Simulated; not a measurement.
System: YC (hypothetical), space group Fm-3m.

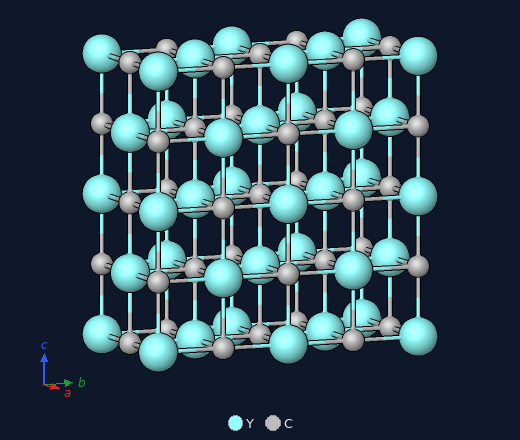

The structure (yttrium light teal, carbon light grey). 1×2×2 conventional cells are drawn. Some periodic images of atoms are drawn too.

Symmetry: Fm-3m, No. 225, cubic system. The conventional cell has a = 5.033 Å, b = 5.033 Å, c = 5.033 Å, α = 90.00°, β = 90.00°, γ = 90.00°. Nearest to Y lie 6 C at 2.52 Å. Nearest to C lie 6 Y at 2.52 Å. Farther neighbours are not listed.

```yaml
crystal:
  lattice:
    - [0.00000, 2.51638, 2.51638]
    - [2.51638, 0.00000, 2.51638]
    - [2.51638, 2.51638, 0.00000]
  atoms:
    - { symbol: Y, position: [0.00000, 0.00000, 0.00000] }
    - { symbol: C, position: [0.50000, 0.50000, 0.50000] }
```

Computed with an electronic-structure code: DFT PBEsol, scalar-relativistic, plane waves, PAW. Run with cutoff 420 eV, 16×16×16 k-mesh, Methfessel-Paxton occupations, smearing width 0.15 eV, 4×4×4 q-mesh.

No LO-TO term.

Q: Predict the vibrational modes at Γ.

2 atoms give 6 modes, of which three are translations at zero and 3 are optical. In the optical mode the centre of mass rests, so C takes the share M(Y)/(M(C) + M(Y)) = 88 % of the kinetic energy. The highest mode in this list at Γ lies at 336.1 cm⁻¹.

No LO-TO term. The modes at Γ (shares of kinetic energy by element, %):

```tsv
mode	frequency (cm⁻¹)	symmetry	Y %	C %
1	0.0	T1u	88	12
2	0.0	T1u	88	12
3	0.0	T1u	88	12
4	336.1	T1u	12	88
5	336.1	T1u	12	88
6	336.1	T1u	12	88
```

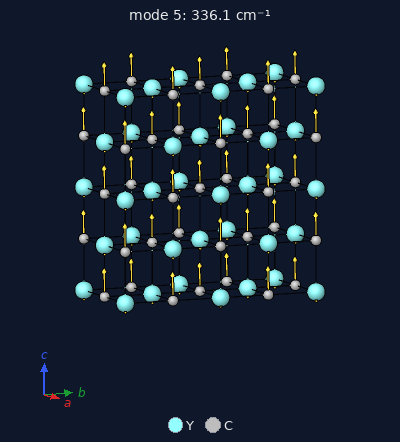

Displacement patterns of mode 5 at Γ; arrows are exaggerated. 1×2×2 conventional cells are drawn.

Wall times in the study that this comes from, which may hold more runs than are used here (PBEsol, YC, 2 atoms, cutoff 420 eV), all on 4 threads of Arm Neoverse V2, shared host:

| run | k-mesh | q-mesh | runs | wall time |
| --- | --- | --- | --- | --- |
| SCF | 6×6×6 | – | 1 | 0.3 s |
| cell relaxation | 14×14×14 | – | 1 | 3 s |
| cell relaxation | 16×16×16 | – | 1 | 1.6 s |
| DFPT phonons | 16×16×16 | 4×4×4 | 6 | 3.6 to 4.7 min each |
| SCF | 16×16×16 | – | 5 | 0.73 to 0.94 s each |

[Logs are printed without paths, hosts, clocks, repeated set-up lines and the standing remarks that a program may print on its own settings, such as how far it seeks lower states.]

[Hosts, paths, dates, database ids (printed as entryN), source tags and the programs' standing remarks are cut or masked in the printed files.]

[A step with changed settings may run another functional than the one named; its input shows which.]
